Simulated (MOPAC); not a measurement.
**CH5ClGaN: geometry relaxation (part 1 of 3)**

- system: CH5ClGaN
- method: PM6-D3, closed shell, dispersion D3, COSMO solvent benzene (MOPAC 23.2.5)

The geometry comes from this level: GFN2-xTB.

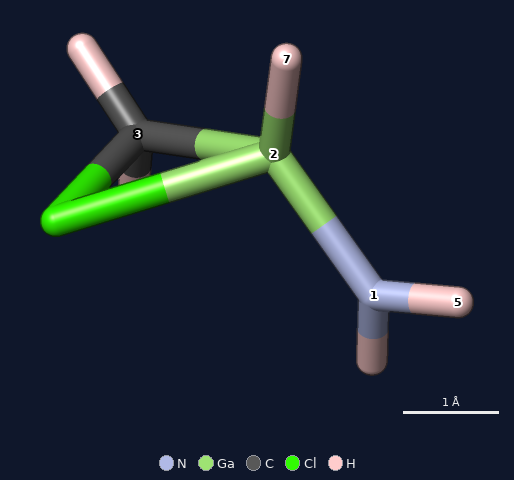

The starting structure (stick view, seen at a tilt; atoms are numbered from 1 in the order of the input). Sticks mark near contacts. Bond lengths as drawn: Cl–Ga 2.40 Å, C–Cl 1.84 Å, C–Ga 2.01 Å, C–H 1.09 Å, Ga–H 1.53 Å, Ga–N 1.81 Å and H–N 1.01 Å.

Input (input.mop)
```
GNORM=0.1 ITRY=80 CYCLES=200 EPS=2.27 PULAY BFGS MOZYME PL PM6-D3 AUX(PRECISION=9) THREADS=1
CH5ClGaN charge 0
[NH2][GaH][CH2]Cl
N      0.059390     1.498240    -0.992390
Ga     0.713500    -0.010900    -0.227930
C     -0.383870    -0.967740     1.156510
Cl    -0.941400    -1.737580    -0.420250
H      0.620710     2.175180    -1.494210
H     -0.792130     1.953010    -0.681580
H      2.035370    -0.601360    -0.729620
H     -1.272940    -0.521570     1.604560
H     -0.038620    -1.787290     1.784900
```

Hardware: 1 thread of AMD EPYC (Zen 5), 64 GiB of memory available, shared host.

Launch command:
```bash
mopac input.mop
```

Output
```
MOPAC v23.2.5
PM6-D3 CALCULATION RESULTS

 *  PM6-D3     - CORRECT DISPERSION USING D3 METHOD
 *  MOZYME     - USE LOCALIZED M.O.s IN SOLVING THE SCF EQUATIONS
 *  EPS=2.27   - USE COSMO IMPLICIT SOLVATION MODEL
 *  PULAY      - PULAY'S METHOD TO BE USED IN SCF
 *  BFGS       - USE THE BFGS GEOMETRY OPTIMIZER
 *  THREADS=1  - MULTI-THREADING NOT USED
 *  CYCLES=    - DO A MAXIMUM OF 200 STEPS
 *  GNORM      - EXIT WHEN GRADIENT NORM DROPS BELOW 0.100
 *  ITRY=      - DO A MAXIMUM OF    80 ITERATIONS FOR SCF
 *  AUX        - OUTPUT AUXILIARY INFORMATION
 *  PL         - MONITOR CONVERGENCE IN DENSITY MATRIX
GNORM=0.1 ITRY=80 CYCLES=200 EPS=2.27 PULAY BFGS MOZYME PL PM6-D3 AUX(PRECISION=9) THREADS=1
 CH5ClGaN charge 0
 [NH2][GaH][CH2]Cl
   ATOM   CHEMICAL          X               Y               Z
  NUMBER   SYMBOL      (ANGSTROMS)     (ANGSTROMS)     (ANGSTROMS)

     1       N          0.05939000  *   1.49824000  *  -0.99239000  *
     2      Ga          0.71350000  *  -0.01090000  *  -0.22793000  *
     3       C         -0.38387000  *  -0.96774000  *   1.15651000  *
     4      Cl         -0.94140000  *  -1.73758000  *  -0.42025000  *
     5       H          0.62071000  *   2.17518000  *  -1.49421000  *
     6       H         -0.79213000  *   1.95301000  *  -0.68158000  *
     7       H          2.03537000  *  -0.60136000  *  -0.72962000  *
     8       H         -1.27294000  *  -0.52157000  *   1.60456000  *
     9       H         -0.03862000  *  -1.78729000  *   1.78490000  *

          CARTESIAN COORDINATES

    NO.       ATOM           X           Y           Z

     1         N          0.0594      1.4982     -0.9924
     2        Ga          0.7135     -0.0109     -0.2279
     3         C         -0.3839     -0.9677      1.1565
     4        Cl         -0.9414     -1.7376     -0.4203
     5         H          0.6207      2.1752     -1.4942
     6         H         -0.7921      1.9530     -0.6816
     7         H          2.0354     -0.6014     -0.7296
     8         H         -1.2729     -0.5216      1.6046
     9         H         -0.0386     -1.7873      1.7849

           Empirical Formula: C H5 N Ga Cl  =     9 atoms

      MOLECULAR POINT GROUP   :   C1

          All other ions

   Ion Atom No.  Type    Charge
    1       4     Cl       +1

    1       2     Ga       -1

          COMPUTED CHARGE ON SYSTEM: +0

          Geometry optimization using BFGS

 PLS ESCF USING THE OLD LMOs:     8934.744332 KCAL/MOL

 ITER.      1 PLS= 0.201E+02           ENERGY    7983.80680 DELTAE 7983.8067951
 ITER.      2 PLS= 0.557E+01           ENERGY    7763.35639 DELTAE -220.4504059
 ITER.      3 PLS= 0.648E+01           ENERGY    7180.83858 DELTAE -582.5178058
 ITER.      4 PLS= 0.153E+02           ENERGY    7149.72766 DELTAE  -31.1109202
 ITER.      5 PLS= 0.283E+02           ENERGY    6701.19821 DELTAE -448.5294550
 ITER.      6 PLS= 0.352E+02           ENERGY    6223.19082 DELTAE -478.0073852
 ITER.      7 PLS= 0.164E+02           ENERGY    6687.80724 DELTAE  464.6164123
 ITER.      8 PLS= 0.246E+02           ENERGY    6458.38554 DELTAE -229.4216909
 ITER.      9 PLS= 0.271E+02           ENERGY    5949.43645 DELTAE -508.9490986
 ITER.     10 PLS= 0.143E+02           ENERGY    6219.84515 DELTAE  270.4087089
 ITER.     11 PLS= 0.113E+02           ENERGY    5975.71358 DELTAE -244.1315785
 ITER.     12 PLS= 0.171E+02           ENERGY    4692.58542 DELTAE-1283.1281576
 ITER.     13 PLS= 0.160E+02           ENERGY    5446.00452 DELTAE  753.4191052
 ITER.     14 PLS= 0.190E+02           ENERGY    5054.63315 DELTAE -391.3713710
 ITER.     15 PLS= 0.197E+02           ENERGY    4454.35515 DELTAE -600.2780024
 ITER.     16 PLS= 0.146E+02           ENERGY    4517.78039 DELTAE   63.4252434
 ITER.     17 PLS= 0.115E+02           ENERGY    4227.68463 DELTAE -290.0957665
 ITER.     18 PLS= 0.561E+01           ENERGY    3645.70926 DELTAE -581.9753719
 ITER.     19 PLS= 0.577E+01           ENERGY    3710.16321 DELTAE   64.4539533
 ITER.     20 PLS= 0.246E+01           ENERGY    3526.78193 DELTAE -183.3812775
 ITER.     21 PLS= 0.356E+01           ENERGY    3329.10278 DELTAE -197.6791483
 ITER.     22 PLS= 0.150E+01           ENERGY    3166.65044 DELTAE -162.4523438
 ITER.     23 PLS= 0.629E+00           ENERGY    2997.50569 DELTAE -169.1447458
 ITER.     24 PLS= 0.373E+00           ENERGY    2829.08008 DELTAE -168.4256118
 ITER.     25 PLS= 0.101E+01           ENERGY    2676.04528 DELTAE -153.0347992
 ITER.     26 PLS= 0.586E+00           ENERGY    2525.57638 DELTAE -150.4688979
 ITER.     27 PLS= 0.343E+00           ENERGY    2374.76186 DELTAE -150.8145257
 ITER.     28 PLS= 0.379E+00           ENERGY    2238.97001 DELTAE -135.7918460
 ITER.     29 PLS= 0.327E+00           ENERGY    2103.01537 DELTAE -135.9546477
 ITER.     30 PLS= 0.388E+00           ENERGY    1948.84703 DELTAE -154.1683385
 ITER.     31 PLS= 0.523E+00           ENERGY    1824.87413 DELTAE -123.9728936
 ITER.     32 PLS= 0.625E+00           ENERGY    1679.07830 DELTAE -145.7958313
 ITER.     33 PLS= 0.672E+00           ENERGY    1465.04199 DELTAE -214.0363145
 ITER.     34 PLS= 0.146E+01           ENERGY    1338.13154 DELTAE -126.9104495
 ITER.     35 PLS= 0.111E+01           ENERGY    1185.65608 DELTAE -152.4754592
 ITER.     36 PLS= 0.773E+00           ENERGY     964.32482 DELTAE -221.3312539
 ITER.     37 PLS= 0.116E+01           ENERGY     983.43601 DELTAE   19.1111855
 ITER.     38 PLS= 0.136E+01           ENERGY     867.24848 DELTAE -116.1875289
 ITER.     39 PLS= 0.948E+00           ENERGY     814.67598 DELTAE  -52.5725025
 ITER.     40 PLS= 0.125E+01           ENERGY     753.81697 DELTAE  -60.8590042
 ITER.     41 PLS= 0.137E+01           ENERGY     709.49985 DELTAE  -44.3171295
 ITER.     42 PLS= 0.103E+01           ENERGY     709.15721 DELTAE   -0.3426371
 ITER.     43 PLS= 0.116E+01           ENERGY     714.68054 DELTAE    5.5233354
 ITER.     44 PLS= 0.106E+01           ENERGY     679.78956 DELTAE  -34.8909812
 ITER.     45 PLS= 0.612E+00           ENERGY     659.76096 DELTAE  -20.0286012
 ITER.     46 PLS= 0.645E+00           ENERGY     610.25482 DELTAE  -49.5061374
 ITER.     47 PLS= 0.102E+01           ENERGY     565.70582 DELTAE  -44.5490064
 ITER.     48 PLS= 0.534E+00           ENERGY     527.33835 DELTAE  -38.3674696
 ITER.     49 PLS= 0.368E+00           ENERGY     481.47361 DELTAE  -45.8647334
 ITER.     50 PLS= 0.318E+00           ENERGY     438.88291 DELTAE  -42.5907054
 ITER.     51 PLS= 0.206E+00           ENERGY     399.43635 DELTAE  -39.4465607
 ITER.     52 PLS= 0.221E+00           ENERGY     352.23555 DELTAE  -47.2008000
 ITER.     53 PLS= 0.177E+00           ENERGY     306.15319 DELTAE  -46.0823582
 ITER.     54 PLS= 0.142E+00           ENERGY     266.02583 DELTAE  -40.1273563
 ITER.     55 PLS= 0.158E+00           ENERGY     227.88641 DELTAE  -38.1394249
 ITER.     56 PLS= 0.104E+00           ENERGY     199.17700 DELTAE  -28.7094126
 ITER.     57 PLS= 0.103E+00           ENERGY     173.66276 DELTAE  -25.5142387
 ITER.     58 PLS= 0.115E+00           ENERGY     145.14880 DELTAE  -28.5139539
 ITER.     59 PLS= 0.102E+00           ENERGY     118.25159 DELTAE  -26.8972102
 ITER.     60 PLS= 0.868E-01           ENERGY      94.09026 DELTAE  -24.1613310
 ITER.     61 PLS= 0.112E+00           ENERGY      67.21345 DELTAE  -26.8768129
 ITER.     62 PLS= 0.116E+00           ENERGY      41.83107 DELTAE  -25.3823816
 ITER.     63 PLS= 0.918E-01           ENERGY      24.37663 DELTAE  -17.4544332
 ITER.     64 PLS= 0.123E+00           ENERGY      15.00291 DELTAE   -9.3737240
 ITER.     65 PLS= 0.106E+00           ENERGY       4.59614 DELTAE  -10.4067667
 ITER.     66 PLS= 0.739E-01           ENERGY       4.47088 DELTAE   -0.1252679
 ITER.     67 PLS= 0.892E-01           ENERGY       4.43328 DELTAE   -0.0375954
 ITER.     68 PLS= 0.516E-01           ENERGY       4.39507 DELTAE   -0.0382085
 ITER.     69 PLS= 0.653E-01           ENERGY       4.36896 DELTAE   -0.0261135
 ITER.     70 PLS= 0.361E-01           ENERGY       4.35076 DELTAE   -0.0181968
 ITER.     71 PLS= 0.523E-01           ENERGY       4.33782 DELTAE   -0.0129428
 ITER.     72 PLS= 0.244E-01           ENERGY       4.32849 DELTAE   -0.0093304
 ITER.     73 PLS= 0.431E-01           ENERGY       4.32166 DELTAE   -0.0068275
 ITER.      1 PLS= 0.206E-01           ENERGY       2.67599 DELTAE   -1.6456668
 ITER.      2 PLS= 0.127E+00           ENERGY       2.28396 DELTAE   -0.3920356
 ITER.      3 PLS= 0.139E+00           ENERGY       2.13497 DELTAE   -0.1489889
 ITER.      4 PLS= 0.560E-01           ENERGY       2.15017 DELTAE    0.0152040
 ITER.      5 PLS= 0.101E+00           ENERGY       2.12989 DELTAE   -0.0202871
 ITER.      6 PLS= 0.507E-01           ENERGY       2.11614 DELTAE   -0.0137477
 ITER.      1 PLS= 0.757E-01           ENERGY       1.39687 DELTAE   -0.7192672
 ITER.      2 PLS= 0.144E+00           ENERGY       0.44167 DELTAE   -0.9551991
 ITER.      3 PLS= 0.161E+00           ENERGY      -0.04954 DELTAE   -0.4912113
 ITER.      4 PLS= 0.982E-01           ENERGY       0.02017 DELTAE    0.0697066
 ITER.      5 PLS= 0.854E-01           ENERGY      -0.03636 DELTAE   -0.0565282
 ITER.      6 PLS= 0.575E-01           ENERGY      -0.07220 DELTAE   -0.0358366
 ITER.      7 PLS= 0.584E-01           ENERGY      -0.09636 DELTAE   -0.0241584
 CYCLE:     1 TIME:   0.027 TIME LEFT:  2.00D  GRAD.:    40.943 HEAT:-0.9635521E-01
 ITER.      1 PLS= 0.399E-01           ENERGY       0.05754 DELTAE    0.1538902
 ITER.      2 PLS= 0.246E+00           ENERGY      -0.83795 DELTAE   -0.8954897
 ITER.      3 PLS= 0.177E+00           ENERGY      -1.42277 DELTAE   -0.5848152
 ITER.      4 PLS= 0.983E-01           ENERGY      -1.31741 DELTAE    0.1053557
 ITER.      5 PLS= 0.925E-01           ENERGY      -1.38458 DELTAE   -0.0671670
 ITER.      6 PLS= 0.533E-01           ENERGY      -1.42877 DELTAE   -0.0441877
 ITER.      7 PLS= 0.661E-01           ENERGY      -1.45976 DELTAE   -0.0309919
 CYCLE:     2 TIME:   0.016 TIME LEFT:  2.00D  GRAD.:    59.050 HEAT: -1.459761
 ITER.      1 PLS= 0.424E-01           ENERGY      -2.44037 DELTAE   -0.9806137
 ITER.      2 PLS= 0.160E+00           ENERGY      -3.09490 DELTAE   -0.6545228
 ITER.      3 PLS= 0.112E+00           ENERGY      -3.39490 DELTAE   -0.3000058
 ITER.      4 PLS= 0.768E-01           ENERGY      -3.31225 DELTAE    0.0826567
 ITER.      5 PLS= 0.645E-01           ENERGY      -3.34102 DELTAE   -0.0287724
 ITER.      6 PLS= 0.364E-01           ENERGY      -3.36069 DELTAE   -0.0196676
 ITER.      7 PLS= 0.441E-01           ENERGY      -3.37489 DELTAE   -0.0142067
 CYCLE:     3 TIME:   0.012 TIME LEFT:  2.00D  GRAD.:    24.093 HEAT: -3.374893
 ITER.      1 PLS= 0.299E-01           ENERGY      -3.16556 DELTAE    0.2093298
 ITER.      2 PLS= 0.203E+00           ENERGY      -3.89603 DELTAE   -0.7304710
 ITER.      3 PLS= 0.171E+00           ENERGY      -4.35619 DELTAE   -0.4601570
 ITER.      4 PLS= 0.947E-01           ENERGY      -4.21777 DELTAE    0.1384164
 ITER.      5 PLS= 0.854E-01           ENERGY      -4.25855 DELTAE   -0.0407799
 ITER.      6 PLS= 0.488E-01           ENERGY      -4.28654 DELTAE   -0.0279848
 ITER.      7 PLS= 0.588E-01           ENERGY      -4.30691 DELTAE   -0.0203714
 ITER.      8 PLS= 0.373E-01           ENERGY      -4.32219 DELTAE   -0.0152770
 ITER.      1 PLS= 0.429E-01           ENERGY      -3.08189 DELTAE    1.2402991
 ITER.      2 PLS= 0.194E+00           ENERGY      -3.80111 DELTAE   -0.7192255
 ITER.      3 PLS= 0.171E+00           ENERGY      -4.26431 DELTAE   -0.4632004
 ITER.      4 PLS= 0.957E-01           ENERGY      -4.11963 DELTAE    0.1446886
 ITER.      5 PLS= 0.831E-01           ENERGY      -4.16077 DELTAE   -0.0411447
 ITER.      6 PLS= 0.483E-01           ENERGY      -4.18934 DELTAE   -0.0285737
 ITER.      7 PLS= 0.573E-01           ENERGY      -4.21038 DELTAE   -0.0210331
 ITER.      8 PLS= 0.371E-01           ENERGY      -4.22629 DELTAE   -0.0159134
 ITER.      9 PLS= 0.417E-01           ENERGY      -4.23858 DELTAE   -0.0122924
 ITER.     10 PLS= 0.290E-01           ENERGY      -4.24816 DELTAE   -0.0095724
 ITER.     11 PLS= 0.311E-01           ENERGY      -4.25568 DELTAE   -0.0075269
 CYCLE:     4 TIME:   0.035 TIME LEFT:  2.00D  GRAD.:    35.017 HEAT: -4.322188
 ITER.      1 PLS= 0.281E+00           ENERGY       3.48379 DELTAE    7.7394712
 ITER.      2 PLS= 0.547E+00           ENERGY      -0.85498 DELTAE   -4.3387728
 ITER.      3 PLS= 0.361E+00           ENERGY      -2.53762 DELTAE   -1.6826327
 ITER.      4 PLS= 0.218E+00           ENERGY      -2.39316 DELTAE    0.1444585
 ITER.      5 PLS= 0.171E+00           ENERGY      -2.58037 DELTAE   -0.1872140
 ITER.      6 PLS= 0.105E+00           ENERGY      -2.84485 DELTAE   -0.2644741
 ITER.      1 PLS= 0.108E+00           ENERGY      -3.28551 DELTAE   -0.4406587
 ITER.      2 PLS= 0.187E+00           ENERGY      -3.87798 DELTAE   -0.5924774
 ITER.      3 PLS= 0.926E-01           ENERGY      -4.22991 DELTAE   -0.3519282
 ITER.      4 PLS= 0.929E-01           ENERGY      -4.06382 DELTAE    0.1660890
 ITER.      1 PLS= 0.236E-01           ENERGY      -3.74597 DELTAE    0.3178557
 ITER.      2 PLS= 0.153E+00           ENERGY      -4.20089 DELTAE   -0.4549200
 ITER.      3 PLS= 0.110E+00           ENERGY      -4.58146 DELTAE   -0.3805720
 ITER.      4 PLS= 0.906E-01           ENERGY      -4.40034 DELTAE    0.1811216
 CYCLE:     5 TIME:   0.027 TIME LEFT:  2.00D  GRAD.:    19.186 HEAT: -4.400337
 ITER.      1 PLS= 0.429E-01           ENERGY      -4.54183 DELTAE   -0.1414885
 ITER.      2 PLS= 0.549E-01           ENERGY      -4.66770 DELTAE   -0.1258754
 ITER.      3 PLS= 0.721E-01           ENERGY      -4.73488 DELTAE   -0.0671833
 ITER.      4 PLS= 0.364E-01           ENERGY      -4.71560 DELTAE    0.0192826
 CYCLE:     6 TIME:   0.008 TIME LEFT:  2.00D  GRAD.:    12.326 HEAT: -4.715601
 ITER.      1 PLS= 0.412E-01           ENERGY      -4.80379 DELTAE   -0.0881850
 ITER.      2 PLS= 0.487E-01           ENERGY      -4.89962 DELTAE   -0.0958367
 ITER.      3 PLS= 0.548E-01           ENERGY      -4.92260 DELTAE   -0.0229762
 ITER.      4 PLS= 0.262E-01           ENERGY      -4.93437 DELTAE   -0.0117666
 ITER.      1 PLS= 0.401E-01           ENERGY      -4.84319 DELTAE    0.0911797
 ITER.      2 PLS= 0.442E-01           ENERGY      -4.93984 DELTAE   -0.0966554
 ITER.      3 PLS= 0.513E-01           ENERGY      -4.96407 DELTAE   -0.0242286
 ITER.      4 PLS= 0.280E-01           ENERGY      -4.97610 DELTAE   -0.0120340
 CYCLE:     7 TIME:   0.016 TIME LEFT:  2.00D  GRAD.:    16.223 HEAT: -4.976104
 ITER.      1 PLS= 0.422E-01           ENERGY      -5.05368 DELTAE   -0.0775782
 ITER.      2 PLS= 0.281E-01           ENERGY      -5.10543 DELTAE   -0.0517482
 ITER.      3 PLS= 0.286E-01           ENERGY      -5.11208 DELTAE   -0.0066478
 ITER.      4 PLS= 0.168E-01           ENERGY      -5.11559 DELTAE   -0.0035156
 ITER.      1 PLS= 0.256E-01           ENERGY      -5.05419 DELTAE    0.0614010
 ITER.      2 PLS= 0.271E-01           ENERGY      -5.10382 DELTAE   -0.0496248
 ITER.      3 PLS= 0.269E-01           ENERGY      -5.10886 DELTAE   -0.0050465
 ITER.      4 PLS= 0.196E-01           ENERGY      -5.11132 DELTAE   -0.0024514
 CYCLE:     8 TIME:   0.016 TIME LEFT:  2.00D  GRAD.:    12.854 HEAT: -5.115594
 ITER.      1 PLS= 0.957E-01           ENERGY      -5.10592 DELTAE    0.0053939
 ITER.      2 PLS= 0.558E-01           ENERGY      -5.18709 DELTAE   -0.0811663
 ITER.      3 PLS= 0.287E-01           ENERGY      -5.19897 DELTAE   -0.0118777
 ITER.      4 PLS= 0.151E-01           ENERGY      -5.20361 DELTAE   -0.0046466
 CYCLE:     9 TIME:   0.020 TIME LEFT:  2.00D  GRAD.:    12.866 HEAT: -5.203612
 ITER.      1 PLS= 0.232E-01           ENERGY      -5.24034 DELTAE   -0.0367278
 ITER.      2 PLS= 0.289E-01           ENERGY      -5.29645 DELTAE   -0.0561146
 ITER.      3 PLS= 0.408E-01           ENERGY      -5.30461 DELTAE   -0.0081511
 ITER.      4 PLS= 0.255E-01           ENERGY      -5.30823 DELTAE   -0.0036239
 ITER.      1 PLS= 0.344E-01           ENERGY      -5.24300 DELTAE    0.0652311
 ITER.      2 PLS= 0.378E-01           ENERGY      -5.30016 DELTAE   -0.0571603
 ITER.      3 PLS= 0.512E-01           ENERGY      -5.30966 DELTAE   -0.0094990
 ITER.      4 PLS= 0.331E-01           ENERGY      -5.31396 DELTAE   -0.0043002
 CYCLE:    10 TIME:   0.020 TIME LEFT:  2.00D  GRAD.:    11.012 HEAT: -5.313958
 ITER.      1 PLS= 0.442E-01           ENERGY      -5.37444 DELTAE   -0.0604804
 ITER.      2 PLS= 0.351E-01           ENERGY      -5.43143 DELTAE   -0.0569924
 ITER.      3 PLS= 0.524E-01           ENERGY      -5.44257 DELTAE   -0.0111432
 ITER.      4 PLS= 0.308E-01           ENERGY      -5.44829 DELTAE   -0.0057208
 ITER.      1 PLS= 0.441E-01           ENERGY      -5.45252 DELTAE   -0.0042275
 ITER.      2 PLS= 0.366E-01           ENERGY      -5.51394 DELTAE   -0.0614210
 ITER.      3 PLS= 0.531E-01           ENERGY      -5.52847 DELTAE   -0.0145238
 ITER.      4 PLS= 0.307E-01           ENERGY      -5.53622 DELTAE   -0.0077548
 ITER.      5 PLS= 0.454E-01           ENERGY      -5.54088 DELTAE   -0.0046561
 ITER.      1 PLS= 0.297E-01           ENERGY      -5.39448 DELTAE    0.1463997
 ITER.      2 PLS= 0.679E-01           ENERGY      -5.50692 DELTAE   -0.1124394
 ITER.      3 PLS= 0.481E-01           ENERGY      -5.58085 DELTAE   -0.0739327
 ITER.      4 PLS= 0.551E-01           ENERGY      -5.56062 DELTAE    0.0202330
 CYCLE:    11 TIME:   0.027 TIME LEFT:  2.00D  GRAD.:    16.719 HEAT: -5.560617
 ITER.      1 PLS= 0.365E-01           ENERGY      -5.61579 DELTAE   -0.0551707
 ITER.      2 PLS= 0.468E-01           ENERGY      -5.68131 DELTAE   -0.0655226
 ITER.      3 PLS= 0.358E-01           ENERGY      -5.69241 DELTAE   -0.0111026
 ITER.      4 PLS= 0.449E-01           ENERGY      -5.69811 DELTAE   -0.0056971
```

The MOPAC run behind this (9 atoms in its input) took 0.67 s (wall time) on one thread of AMD EPYC 9R45 (Zen 5). The machine was shared with other jobs, which can slow a run.
